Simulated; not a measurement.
## C2H5NOSSe: nudged elastic band (part 2 of 2)

Continued. System: C2H5NOSSe. Method: RKS PBE0-D4/def2-SVP. It belongs to a series of runs on one base structure; here: band between the two ends.

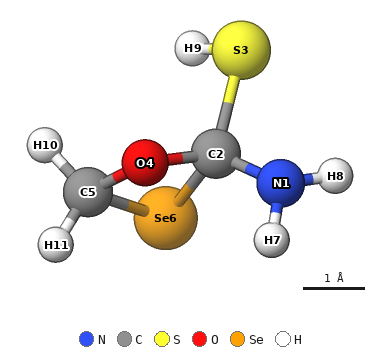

The structure as given in the input (ball-and-stick view, seen at a tilt; atoms are numbered from 1 in the order of the input).

The last band as extended XYZ, continued:
```
11
Properties=species:S:1:pos:R:3:forces:R:3 image=8 energy=-81843.17466
N    -1.5229   -0.8085    0.6391   -0.0002   0.0040   0.0103
C    -0.4297    0.0217    0.3846    0.0027  -0.0047   0.0158
S    -0.8645    1.6706    1.0341    0.0076  -0.0059   0.0433
O     0.0010    0.0498   -0.9699    0.0021   0.0307   0.0055
C     1.3842   -0.1928   -0.8886   -0.0106   0.0001   0.0008
Se    1.3510   -0.6786    1.0132   -0.0116  -0.0273  -0.0051
H    -1.4707   -1.6705    0.1039    0.0243  -0.0149   0.0331
H    -2.4224   -0.3523    0.5063    0.0015  -0.0015  -0.0586
H     0.3579    2.2039    0.8430   -0.0076   0.0189  -0.0487
H     1.9840    0.7106   -1.0905    0.0136  -0.0049   0.0144
H     1.6978   -1.0109   -1.5546   -0.0218   0.0057  -0.0109
11
Properties=species:S:1:pos:R:3:forces:R:3 image=9 energy=-81843.20852
N    -1.5239   -0.7962    0.6457    0.0000   0.0033   0.0018
C    -0.4202    0.0304    0.4156    0.0024   0.0012   0.0104
S    -0.8362    1.6490    1.1394    0.0099  -0.0068   0.0321
O     0.0098    0.1369   -0.9383    0.0027   0.0259   0.0087
C     1.3751   -0.1948   -0.8826   -0.0039  -0.0010   0.0011
Se    1.3281   -0.7615    0.9975   -0.0067  -0.0249  -0.0053
H    -1.4154   -1.6991    0.1922    0.0164  -0.0085   0.0263
H    -2.4024   -0.3594    0.3732    0.0055  -0.0016  -0.0390
H     0.2875    2.2608    0.7140   -0.0203   0.0171  -0.0377
H     2.0285    0.6778   -1.0502    0.0132  -0.0089   0.0121
H     1.6346   -1.0010   -1.5858   -0.0193   0.0040  -0.0103
11
Properties=species:S:1:pos:R:3:forces:R:3 image=10 energy=-81843.22326
N    -1.5118   -0.7837    0.6373    0.0107  -0.0025  -0.0045
C    -0.4022    0.0475    0.4466   -0.0035   0.0037  -0.0036
S    -0.8161    1.6310    1.2392   -0.0025  -0.0108  -0.0034
O     0.0370    0.2356   -0.8968    0.0088   0.0109  -0.0028
C     1.3713   -0.2092   -0.8805   -0.0040  -0.0048   0.0064
Se    1.3169   -0.8334    0.9812   -0.0001   0.0003   0.0047
H    -1.3612   -1.7087    0.2441    0.0003  -0.0005   0.0042
H    -2.3677   -0.3672    0.2748   -0.0059   0.0050   0.0034
H     0.1578    2.3305    0.6218    0.0025  -0.0023  -0.0008
H     2.0922    0.6110   -1.0326   -0.0054   0.0000  -0.0035
H     1.5492   -1.0105   -1.6144   -0.0009   0.0011   0.0000
```

This output came from the following input.

Input:
```yaml
crystal:
  periodic: [false, false, false]
  atoms:
    - { symbol: "N", position_ang: [-1.666012, -0.652207, 0.285136] }
    - { symbol: C, position_ang: [-0.500733, 0.089728, 0.202203] }
    - { symbol: S, position_ang: [-0.907518, 1.785776, 0.758748] }
    - { symbol: O, position_ang: [0.032035, -0.019223, -1.083604] }
    - { symbol: C, position_ang: [1.411051, -0.216841, -0.878997] }
    - { symbol: Se, position_ang: [1.285888, -0.585233, 1.040641] }
    - { symbol: H, position_ang: [-1.560095, -1.606898, -0.043452] }
    - { symbol: H, position_ang: [-2.154875, -0.582614, 1.170122] }
    - { symbol: H, position_ang: [0.345605, 2.09928, 1.143158] }
    - { symbol: H, position_ang: [1.998695, 0.691136, -1.093098] }
    - { symbol: H, position_ang: [1.781457, -1.060005, -1.480156] }
basis:
  gaussian: { orbitals: def2-SVP }
hamiltonian:
  xc: pbe0
  dispersion: d4
neb:
  order_check: false
  images: 9
  f_tol: 0.03
  max_iterations: 21
  final_atoms:
    - { symbol: "N", position_ang: [-1.51180762, -0.78367491, 0.63734196] }
    - { symbol: C, position_ang: [-0.40215999, 0.04752681, 0.44658975] }
    - { symbol: S, position_ang: [-0.81608526, 1.63103086, 1.23917015] }
    - { symbol: O, position_ang: [0.03697336, 0.23556429, -0.89676006] }
    - { symbol: C, position_ang: [1.37127179, -0.20919096, -0.88049405] }
    - { symbol: Se, position_ang: [1.31692637, -0.83340441, 0.98122141] }
    - { symbol: H, position_ang: [-1.36118024, -1.70870003, 0.24409044] }
    - { symbol: H, position_ang: [-2.36767591, -0.36719847, 0.27482863] }
    - { symbol: H, position_ang: [0.15783877, 2.33051808, 0.62175627] }
    - { symbol: H, position_ang: [2.09217256, 0.61096785, -1.03263317] }
    - { symbol: H, position_ang: [1.54922416, -1.01054009, -1.61441034] }
  initial_path:
    images:
      - { positions_ang: [[-1.666012, -0.652207, 0.285136], [-0.500733, 0.089728, 0.202203], [-0.907518, 1.785776, 0.758748], [0.032035, -0.019223, -1.083604], [1.411051, -0.216841, -0.878997], [1.285888, -0.585233, 1.040641], [-1.560095, -1.606898, -0.043452], [-2.154875, -0.582614, 1.170122], [0.345605, 2.09928, 1.143158], [1.998695, 0.691136, -1.093098], [1.781457, -1.060005, -1.480156]] }
      - { positions_ang: [[-1.63291787, -0.69534301, 0.30159221], [-0.48835257, 0.09350385, 0.21927878], [-0.90991188, 1.77284494, 0.80675619], [0.04263726, 0.03966118, -1.07478406], [1.39119661, -0.21995851, -0.86931334], [1.26444477, -0.58727877, 1.04886982], [-1.54403991, -1.59215867, -0.11144887], [-2.13907184, -0.60333528, 1.17388018], [0.34748292, 2.14594355, 1.06059586], [2.01249481, 0.66610373, -1.07356983], [1.7215357, -1.07708401, -1.46115594]] }
      - { positions_ang: [[-1.59982374, -0.73847902, 0.31804843], [-0.47597215, 0.0972797, 0.23635457], [-0.91230576, 1.75991389, 0.85476438], [0.05323953, 0.09854536, -1.06596411], [1.37134221, -0.22307603, -0.85962967], [1.24300154, -0.58932455, 1.05709863], [-1.52798483, -1.57741934, -0.17944575], [-2.12326867, -0.62405656, 1.17763835], [0.34936084, 2.19260711, 0.97803372], [2.02629462, 0.64107146, -1.05404166], [1.6616144, -1.09416301, -1.44215587]] }
      - { positions_ang: [[-1.5667296, -0.78161504, 0.33450464], [-0.46359172, 0.10105555, 0.25343035], [-0.91469964, 1.74698283, 0.90277257], [0.06384179, 0.15742954, -1.05714417], [1.35148782, -0.22619354, -0.84994601], [1.2215583, -0.59137032, 1.06532745], [-1.51192974, -1.56268001, -0.24744262], [-2.10746551, -0.64477784, 1.18139653], [0.35123877, 2.23927066, 0.89547158], [2.04009442, 0.61603918, -1.0345135], [1.60169311, -1.11124202, -1.42315581]] }
      - { positions_ang: [[-1.53363547, -0.82475105, 0.35096085], [-0.45121129, 0.1048314, 0.27050613], [-0.91709352, 1.73405177, 0.95078076], [0.07444406, 0.21631373, -1.04832423], [1.33163343, -0.22931105, -0.84026235], [1.20011507, -0.59341609, 1.07355626], [-1.49587466, -1.54794068, -0.3154395], [-2.09166234, -0.66549912, 1.1851547], [0.35311669, 2.28593421, 0.81290944], [2.05389423, 0.59100691, -1.01498533], [1.54177181, -1.12832103, -1.40415574]] }
      - { positions_ang: [[-1.50054134, -0.86788706, 0.36741706], [-0.43883086, 0.10860725, 0.28758192], [-0.9194874, 1.72112072, 0.99878895], [0.08504632, 0.27519791, -1.03950428], [1.31177904, -0.23242857, -0.83057869], [1.17867184, -0.59546187, 1.08178508], [-1.47981957, -1.53320136, -0.38343637], [-2.07585918, -0.68622039, 1.18891288], [0.35499461, 2.33259776, 0.7303473], [2.06769404, 0.56597464, -0.99545716], [1.48185051, -1.14540003, -1.38515568]] }
      - { positions_ang: [[-1.5027946, -0.85104463, 0.42140204], [-0.43149669, 0.09639116, 0.31938348], [-0.89880697, 1.70310274, 1.04686519], [0.07543173, 0.26727118, -1.01095544], [1.32367759, -0.22778105, -0.84056176], [1.20632274, -0.64305038, 1.06167235], [-1.45609171, -1.56830109, -0.25793101], [-2.13422252, -0.62241601, 1.00609603], [0.31556344, 2.33218183, 0.70862909], [2.07258974, 0.57497328, -1.00289236], [1.49532524, -1.11842805, -1.43100661]] }
      - { positions_ang: [[-1.50504785, -0.8342022, 0.47538702], [-0.42416251, 0.08417507, 0.35118505], [-0.87812654, 1.68508477, 1.09494143], [0.06581714, 0.25934446, -0.98240659], [1.33557614, -0.22313352, -0.85054483], [1.23397365, -0.69063888, 1.04155961], [-1.43236384, -1.60340083, -0.13242565], [-2.19258587, -0.55861162, 0.82327918], [0.27613227, 2.33176589, 0.68691088], [2.07748545, 0.58397192, -1.01032757], [1.50879997, -1.09145606, -1.47685754]] }
      - { positions_ang: [[-1.50730111, -0.81735977, 0.529372], [-0.41682834, 0.07195899, 0.38298662], [-0.85744612, 1.6670668, 1.14301767], [0.05620254, 0.25141773, -0.95385775], [1.34747469, -0.218486, -0.8605279], [1.26162456, -0.73822739, 1.02144688], [-1.40863597, -1.63850056, -0.00692028], [-2.25094922, -0.49480724, 0.64046233], [0.23670111, 2.33134995, 0.66519268], [2.08238115, 0.59297056, -1.01776277], [1.5222747, -1.06448407, -1.52270847]] }
      - { positions_ang: [[-1.50955436, -0.80051734, 0.58335698], [-0.40949417, 0.0597429, 0.41478818], [-0.83676569, 1.64904883, 1.19109391], [0.04658795, 0.24349101, -0.9253089], [1.35937324, -0.21383848, -0.87051098], [1.28927546, -0.7858159, 1.00133415], [-1.3849081, -1.6736003, 0.11858508], [-2.30931256, -0.43100285, 0.45764548], [0.19726994, 2.33093401, 0.64347447], [2.08727686, 0.6019692, -1.02519797], [1.53574943, -1.03751208, -1.56855941]] }
      - { positions_ang: [[-1.51180762, -0.78367491, 0.63734196], [-0.40215999, 0.04752681, 0.44658975], [-0.81608526, 1.63103086, 1.23917015], [0.03697336, 0.23556429, -0.89676006], [1.37127179, -0.20919096, -0.88049405], [1.31692637, -0.83340441, 0.98122141], [-1.36118024, -1.70870003, 0.24409044], [-2.36767591, -0.36719847, 0.27482863], [0.15783877, 2.33051808, 0.62175627], [2.09217256, 0.61096785, -1.03263317], [1.54922416, -1.01054009, -1.61441034]] }
```

Run as:
```bash
dft run input.yaml --threads 2 --pin off --max-ram 3072MiB --backend cpu --events-out ev --progress --plain --runs-dir out
```

Summary:

| quantity | value |
| --- | --- |
| outcome | converged |
| highest image above the start | 0.103 eV |
| highest image above the end | 0.088 eV |
| hardware | 2 threads of Arm Neoverse N1, 16 GiB of memory available, shared host |
| wall time | 20 min (CPU time 40 min) |
| peak memory | 0.4 GiB |

Whether the highest image is a saddle point, and of what order, was not checked.
